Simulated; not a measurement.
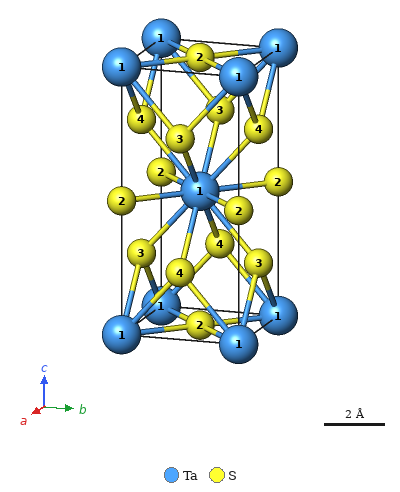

Figure 1. The structure (ball-and-stick view of the cell 2 times as large as that of the calculation, set on its symmetry axes, seen slightly off an axis; atoms are numbered from 1 in the order of the input).

# Single-point calculation, with input and output: TaS₃

The run: single-point calculation of TaS₃ (I4/mmm, 4 atoms in the cell). Method and program: DFT PBE, scalar-relativistic, plane waves, PAW, spin-polarised.

The structure was built on a prototype by a generator; it need not be a known phase. It belongs to a series of runs on one base structure; here: TiAl3 (D0_22) type (I4/mmm, No. 139). Figures and captions count atoms from 1; the log counts them from 0 in places.

## The program's output
```
Engine: dft, aarch64-unknown-linux-gnu
Pseudopotentials: kind: paw
Pseudopotential: Ta, paw, valence charge 13, recommended cutoff 420 eV (normal), Ta.paw
Pseudopotential: S, paw, valence charge 6, recommended cutoff 420 eV (normal), S.paw
Functional definition: PBE
  parameter kappa = 0.804
  parameter beta = 0.06672455060314922
  exchange = pbe_x(kappa = kappa, mu = beta*pi^2/3)
  correlation = pbe_c(beta = beta)
Crystal: 4 atoms, lattice volume = 80.150 Å³
Basis set: ecut = 420 eV, 1555 PW (Γ), exchange–correlation on 80×80×80 points (8 copies of the dense FFT grid, shifted against one another)
Bands: 20, of which v1, the nominal top of the filled ones, is band 16 counted from 1 (15 counted from 0)
Symmetry: 16 space group operations
Space group: I4/mmm (ITA 139), of the structure as read, at distance tolerance 4.3e-5 Å
Magnetic group: BNS 139.531 (UNI 1191), of the structure as read, at distance tolerance 4.3e-5 Å
k-points: 30 of 216
Non-local potential: Ta, projectors of the file, l = 0: 3, l = 1: 2, l = 2: 2, l = 3: 1
Non-local potential: S, projectors of the file, l = 0: 2, l = 1: 2, l = 2: 2
PAW form: soft (Blöchl's): semilocal exchange-correlation on the pseudo side does not see the compensation charge
PAW one-centre angular grid: Ta, 590 points (default); XC on 64 Gauss nodes
PAW one-centre angular grid: S, 110 points (default); XC on 64 Gauss nodes
Initial density: superposition of atomic densities (chi_scale 0.1, normalization cell, long waves kept (reshape's long-wave potential 0.00 eV rms))
Starting moments: Σ|m| = 1 μB on 1 of 4 sites
Initial wavefunctions: pseudopotential atomic-orbital guess
Functional: x = pbe(κ = 0.804, μ = 0.2195149727645171), c = pbe(β = 0.06672455060314922)
SCF iter   1: F=—  HF=-12635.880016 eV  |F-HF|=—  |Δ(HF+E_count)|=         —  Δρ=2.73e-2 (↑2.73e-2 ↓1.93e-2)  dr2=1.58e0  dr2_m=2.14e-1  M=0.320 μB ∫|m|=0.519 μB  β_m=0.30  ethr=3.10e-3  ⟨swp⟩=5.5  Hψ=5790  notcnv=0
preconditioner: auto → Kerker (q_TF=auto, 2.329 Å⁻¹)  [metal: Δε(μ)=0.010 eV  Ē_g=6.749 eV  σ=0.100 eV  W_gap=0.06  n_scr=14 (ndim 8)  ℏωp=19.9 eV  f_vac=0.000  D(μ)=3.44/eV (n_scr^D=32)]
spin=Collinear: Kerker preconditioning applied to the charge; magnetization (m = ρ↑ − ρ↓) channel mixes plain (no charge-response kernel on spin).
SCF iter   2: F=—  HF=-12635.725903 eV  |F-HF|=—  |Δ(HF+E_count)|=   1.54e-1  Δρ=1.48e-2 (↑1.45e-2 ↓1.48e-2)  dr2=3.26e-1  dr2_m=9.06e-2  M=0.434 μB ∫|m|=0.572 μB  β_m=0.30  ethr=3.10e-3  ⟨swp⟩=1.6  Hψ=1788  notcnv=0  defer=6
SCF iter   3: F=—  HF=-12635.706186 eV  |F-HF|=—  |Δ(HF+E_count)|=   1.97e-2  Δρ=1.03e-2 (↑9.88e-3 ↓1.03e-2)  dr2=1.09e-1  dr2_m=4.71e-2  M=0.421 μB ∫|m|=0.561 μB  β_m=0.30  ethr=1.05e-3  ⟨swp⟩=1.1  Hψ=1198  notcnv=0  defer=9
SCF iter   4: F=—  HF=-12635.703439 eV  |F-HF|=—  |Δ(HF+E_count)|=   2.75e-3  Δρ=6.41e-3 (↑6.12e-3 ↓6.41e-3)  dr2=1.71e-2  dr2_m=2.45e-2  M=0.410 μB ∫|m|=0.549 μB  β_m=0.30  ethr=3.51e-4  ⟨swp⟩=2.5  Hψ=1919  notcnv=0  defer=9
SCF iter   5: F=—  HF=-12635.706833 eV  |F-HF|=—  |Δ(HF+E_count)|=   3.39e-3  Δρ=4.28e-3 (↑4.18e-3 ↓4.28e-3)  dr2=8.32e-4  dr2_m=1.29e-2  M=0.400 μB ∫|m|=0.541 μB  β_m=0.30  ethr=5.51e-5  ⟨swp⟩=2.4  Hψ=1946  notcnv=0  defer=7
SCF iter   6: F=—  HF=-12635.709106 eV  |F-HF|=—  |Δ(HF+E_count)|=   2.27e-3  Δρ=3.13e-3 (↑3.07e-3 ↓3.13e-3)  dr2=4.53e-4  dr2_m=6.91e-3  M=0.393 μB ∫|m|=0.533 μB  β_m=0.30  ethr=2.68e-6  ⟨swp⟩=2.3  Hψ=1869  notcnv=0  defer=7
SCF iter   7: F=—  HF=-12635.710420 eV  |F-HF|=—  |Δ(HF+E_count)|=   1.31e-3  Δρ=2.29e-3 (↑2.29e-3 ↓2.23e-3)  dr2=6.70e-5  dr2_m=3.75e-3  M=0.387 μB ∫|m|=0.527 μB  β_m=0.30  ethr=1.46e-6  ⟨swp⟩=2.0  Hψ=2129  notcnv=0  defer=7
Mixer restart at iter 7: flushing history
spin-set hold released at iteration 7 (site moments contracting): the magnetisation degrees of freedom join the quasi-Newton model from the next iteration; the mixer history was flushed
SCF iter   8: F=—  HF=-12635.711130 eV  |F-HF|=—  |Δ(HF+E_count)|=   7.09e-4  Δρ=1.72e-3 (↑1.72e-3 ↓1.64e-3)  dr2=2.97e-5  dr2_m=2.07e-3  M=0.381 μB ∫|m|=0.521 μB  β_m=0.65  ethr=2.16e-7  ⟨swp⟩=2.0  Hψ=2033  notcnv=0  defer=7
SCF iter   9: F=—  HF=-12635.712163 eV  |F-HF|=—  |Δ(HF+E_count)|=   1.03e-3  Δρ=3.04e-4 (↑1.48e-4 ↓3.04e-4)  dr2=2.85e-4  dr2_m=1.98e-5  M=0.364 μB ∫|m|=0.499 μB  β_m=0.57  ethr=9.57e-8  ⟨swp⟩=2.7  Hψ=2483  notcnv=0  defer=7
SCF iter  10: F=—  HF=-12635.712157 eV  |F-HF|=—  |Δ(HF+E_count)|=   6.35e-6  Δρ=2.01e-4 (↑2.01e-4 ↓1.49e-4)  dr2=1.02e-5  dr2_m=2.16e-5  M=0.360 μB ∫|m|=0.494 μB  β_m=0.78  ethr=9.57e-8  ⟨swp⟩=2.0  Hψ=1733  notcnv=0  defer=7
SCF iter  11: F=—  HF=-12635.712208 eV  |F-HF|=—  |Δ(HF+E_count)|=   5.18e-5  Δρ=1.43e-4 (↑1.43e-4 ↓1.14e-4)  dr2=2.38e-6  dr2_m=1.20e-5  M=0.355 μB ∫|m|=0.484 μB  β_m=0.89  ethr=3.30e-8  ⟨swp⟩=2.0  Hψ=2152  notcnv=0  defer=6
SCF iter  12: F=—  HF=-12635.712265 eV  |F-HF|=—  |Δ(HF+E_count)|=   5.67e-5  Δρ=1.23e-4 (↑1.23e-4 ↓6.53e-5)  dr2=8.31e-6  dr2_m=6.24e-6  M=0.343 μB ∫|m|=0.464 μB  β_m=0.95  ethr=7.66e-9  ⟨swp⟩=3.1  Hψ=2589  notcnv=0  defer=6
SCF iter  13: F=—  HF=-12635.712295 eV  |F-HF|=—  |Δ(HF+E_count)|=   2.98e-5  Δρ=8.98e-5 (↑8.98e-5 ↓6.46e-5)  dr2=8.02e-6  dr2_m=3.80e-6  M=0.334 μB ∫|m|=0.449 μB  β_m=0.46  ethr=7.66e-9  ⟨swp⟩=2.5  Hψ=2245  notcnv=0  defer=6
SCF iter  14: F=—  HF=-12635.712318 eV  |F-HF|=—  |Δ(HF+E_count)|=   2.30e-5  Δρ=5.98e-5 (↑5.98e-5 ↓4.96e-5)  dr2=3.94e-7  dr2_m=2.12e-6  M=0.324 μB ∫|m|=0.433 μB  β_m=0.99  ethr=7.66e-9  ⟨swp⟩=2.8  Hψ=2414  notcnv=0  defer=6
SCF iter  15: F=—  HF=-12635.712328 eV  |F-HF|=—  |Δ(HF+E_count)|=   9.64e-6  Δρ=4.65e-5 (↑4.65e-5 ↓2.79e-5)  dr2=9.90e-7  dr2_m=9.80e-7  M=0.317 μB ∫|m|=0.423 μB  β_m=0.99  ethr=1.27e-9  ⟨swp⟩=3.3  Hψ=2674  notcnv=0  defer=6
iter 16 did not close the SCF: its close was put off for a magnetic moment that had not settled (scf_convergence_deferred on its scf_iter line)
SCF iter  16: F=-12635.712337 eV  HF=-12635.712337 eV  |F-HF|=8.42e-10  |Δ(HF+E_count)|=   9.35e-6  Δρ=9.13e-6 (↑5.93e-6 ↓9.13e-6)  dr2=5.21e-8  dr2_m=3.86e-8  M=0.304 μB ∫|m|=0.404 μB  β_m=1.00  ethr=3.23e-10  ⟨swp⟩=3.9  Hψ=6581  notcnv=0
iter 17 did not close the SCF: its close was put off for a magnetic moment that had not settled (scf_convergence_deferred on its scf_iter line)
SCF iter  17: F=-12635.712337 eV  HF=-12635.712337 eV  |F-HF|=1.19e-9  |Δ(HF+E_count)|=   3.90e-7  Δρ=1.66e-6 (↑1.41e-6 ↓1.66e-6)  dr2=1.32e-9  dr2_m=1.56e-9  M=0.301 μB ∫|m|=0.399 μB  β_m=1.00  ethr=1.68e-10  ⟨swp⟩=2.2  Hψ=4870  notcnv=0
iter 18 did not close the SCF: its close was put off for a magnetic moment that had not settled (scf_convergence_deferred on its scf_iter line)
SCF iter  18: F=-12635.712337 eV  HF=-12635.712337 eV  |F-HF|=1.98e-10  |Δ(HF+E_count)|=   8.29e-9  Δρ=5.31e-7 (↑5.31e-7 ↓4.36e-7)  dr2=2.35e-11  dr2_m=1.68e-10  M=0.301 μB ∫|m|=0.399 μB  β_m=1.00  ethr=4.26e-12  ⟨swp⟩=1.1  Hψ=4279  notcnv=0
SCF iter  19: F=-12635.712337 eV  HF=-12635.712337 eV  |F-HF|=1.82e-12  |Δ(HF+E_count)|=  4.64e-10  Δρ=3.12e-7 (↑2.54e-7 ↓3.12e-7)  dr2=6.35e-11  dr2_m=5.42e-11  M=0.301 μB ∫|m|=0.399 μB  ethr=1.00e-12  ⟨swp⟩=1.0  Hψ=3530  notcnv=0
SCF 1 converged in 19 iterations: F = -12635.712337 eV  dr2 = 6.35e-11
  greatest PAW one-centre occupation: 0.999 electrons in one spin orbital (limit 2), on the Ta atom at site 0 (counted from 0), in its partial waves of l = 0
```

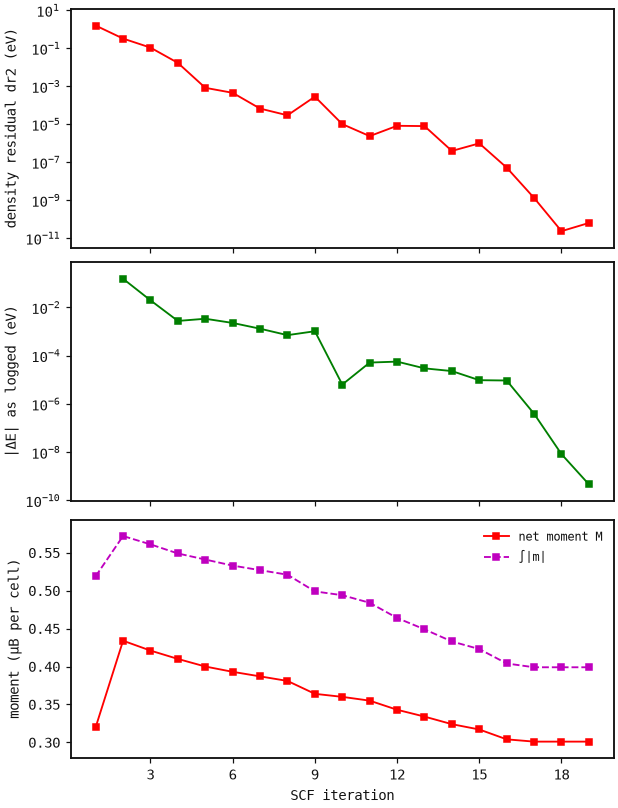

Figure 2. Convergence of the self-consistent field: density residual dr2, size of the energy change and magnetic moment against the SCF iteration. The residual falls unevenly and jumps up by a factor of two or more 4 times on the way down. The net moment starts and ends at 0.3 μB per cell.

```
SCF converged after 19 iterations
Magnetization: 0.3011 μB (15.6505 up, 15.3495 down)
Absolute magnetization: 0.3985 μB (∫|ρ↑−ρ↓|, with the PAW one-centre terms)
Spin contamination: 0.0325 ħ² per cell (⟨S²⟩ above its minimum at these occupations)
Per-site moments (μB) at R_I (Å): [(0.2539563752894121, 1.2121043749775395), (-0.02746765913168713, 1.2121043749775395), (-0.004341919648421613, 1.2121043749775395), (-0.004341919648421613, 1.2121043749775395)]
Free energy (F): -12635.712337 eV
Harris-Foulkes:  -12635.712337 eV  (|F-HF|=1.82e-12)
Internal energy: -12635.686081 eV  (E = F + TS)
E sigma→0 (E₀):  -12635.699209 eV
Entropy (-TS):   -0.026256 eV (-6.564 meV/atom)
Fermi energy:    9.280845 eV
--- Per-component energies (eV) ---
  E_band       = -195.840852
  E_kinetic    = 665.228789
  E_local      = -1072.388780  (includes V_loc(G=0)·N_el)
  E_nonlocal   = 98.474584
  E_hartree    = 346.220351
  E_xc         = -500.752162
  E_vxc        = -454.527553  (∫ρ·V_xc dr)
  E_paw        = -10195.023832  (= ΣΔE_a)
  E_vpaw       = -125.068600  (= ΣTr[D̂ρ^β])
  E_aug_tail   = 0.000159  (compensation charges beyond the density's cutoff)
  E_ewald      = -1977.445189
  E_smearing   = -0.026256  (= −TS)
  E_closure    = 0.000000  (closes the sum)
  Σ components = -12635.712337   (vs F -12635.712337, Δ=0.00e0)
--- Forces (eV/Å), atoms counted from 1 ---
  atom   1  Ta     0.00000000     0.00000000     0.00000000
  atom   2  S      0.00000000     0.00000000     0.00000000
  atom   3  S      0.00000000     0.00000000     0.00000000
  atom   4  S      0.00000000     0.00000000     0.00000000
  max |Σ_I F_I| component: 1.39e-17 eV/Å
--- Stress (GPa, compression-positive) ---
      -17.555272      -0.000000       0.000000
       -0.000000     -17.555272       0.000000
        0.000000      -0.000000     -21.438804
  P = ⅓ Tr σ = -18.8498 GPa (-188.498 kbar)
--- Band table (eV; the first three rows and the last of 60) ---
  k-point 0 ↑: bands = ["-60.7869", "-27.1445", "-27.0977", "-27.0977", "-5.4314", "-2.4072", "-1.6953", "4.0803", "4.8312", "4.8312", "5.7300", "6.5639", "6.5639", "8.8709", "8.9833", "9.2350", "9.8165", "9.8165", "10.1921", "10.4780"]
  k-point 1 ↑: bands = ["-60.7868", "-27.1441", "-27.1007", "-27.1004", "-5.0850", "-2.3822", "-2.1735", "3.9050", "4.8676", "4.9162", "5.2209", "5.9570", "7.4923", "7.8028", "9.0861", "9.1030", "9.7865", "10.4072", "10.5011", "10.7849"]
  k-point 2 ↑: bands = ["-60.7866", "-27.1432", "-27.1064", "-27.1060", "-4.1917", "-2.8987", "-2.5887", "3.5943", "4.2109", "4.6785", "5.2050", "5.2698", "8.3148", "8.5928", "9.0893", "9.4689", "9.5748", "10.3256", "10.5527", "10.8856"]
  k-point 29 ↓: bands = ["-60.6644", "-27.0136", "-26.9085", "-26.9085", "-4.6554", "-3.6823", "-1.8086", "4.6635", "4.6635", "5.0362", "7.8373", "7.8373", "7.8589", "7.8865", "8.3834", "8.4845", "8.4845", "9.1447", "9.4136", "10.4224"]
--- Löwdin populations: 4 sites ---
  site symbol       q [e]    m [muB]
     0     Ta     12.1296     0.3435
     1      S      6.3430    -0.0348
     2      S      6.1454    -0.0072
     3      S      6.1454    -0.0072
  spilling = 0.007634 (of n_electrons = 31.000000)
```

This output came from the following input.

## The input
```yaml
crystal:
  lattice:
    - [-2.0777872074, 2.0777872074, 4.6412909049]
    - [2.0777872074, -2.0777872074, 4.6412909049]
    - [2.0777872074, 2.0777872074, -4.6412909049]
  atoms:
    - { symbol: Ta, position: [0.0, 0.0, 0.0], spin: 1.0 }
    - { symbol: S, position: [0.5, 0.5, 0.0] }
    - { symbol: S, position: [0.25, 0.75, 0.5] }
    - { symbol: S, position: [0.75, 0.25, 0.5] }
basis:
  ecutwfc: 420
kpoints:
  mp_grid: { grid: [6, 6, 6] }
hamiltonian:
  xc: pbe
scf:
  occupations: { method: gaussian, width: 0.1 }
  lower_state_search: "off"
output:
  forces: true
  stress: true
  eigenvalues: true
  populations: true
magnetization:
  spin_polarized: true
```

Run as:
```bash
dft run input.yaml --threads 1 --pin off --max-ram 2560MiB --backend cpu --events-out ev --progress --plain --runs-dir out
```

## Summary

```json
{"quantity": "outcome", "value": "converged"}
{"quantity": "space group (tolerance 0.01 Å)", "value": "I4/mmm (139)"}
{"quantity": "electrons treated", "value": "31"}
{"quantity": "free energy", "value": "−12635.7123 eV"}
{"quantity": "Fermi energy", "value": "9.281 eV"}
{"quantity": "gap on the k-point mesh", "value": "none (metallic)"}
{"quantity": "net moment of the cell", "value": "0.30 μB"}
{"quantity": "integrated absolute moment", "value": "0.40 μB"}
{"quantity": "pressure", "value": "−18.85 GPa"}
{"quantity": "largest force (length of the vector)", "value": "under 0.001 eV/Å"}
{"quantity": "hardware", "value": "1 thread of Arm Neoverse V2, 112 GiB of memory available, shared host"}
{"quantity": "wall time", "value": "13 s"}
{"quantity": "peak memory", "value": "0.4 GiB"}
```

## Remarks

Spin–orbit coupling is left out, which matters for Ta. The cell is under a tension of 18.8 GPa at this level, so it is not at its equilibrium volume.
